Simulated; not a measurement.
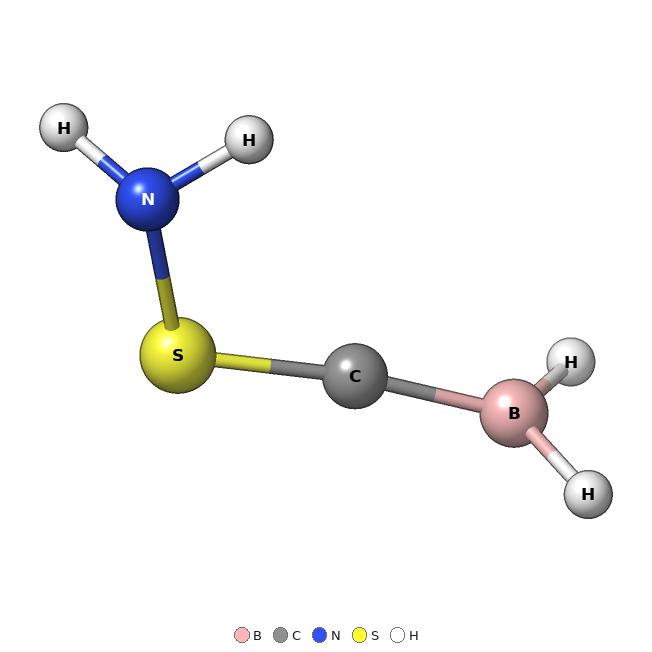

The computed structure is the end point of a PBE0-D4/def2-TZVP optimisation. No frequency run is at hand to confirm it as a minimum. Method: RKS r2SCAN-D4/def2-TZVPP.

Predict the main results.

The species is CH4BNS.
- dispersion correction: −3.3 kJ/mol

The r2SCAN-D4/def2-TZVPP run behind this (8 atoms in its input) needed 3.5 s of wall time on 2 threads of Arm Neoverse V2. The host was shared with other jobs. The program was a development build.
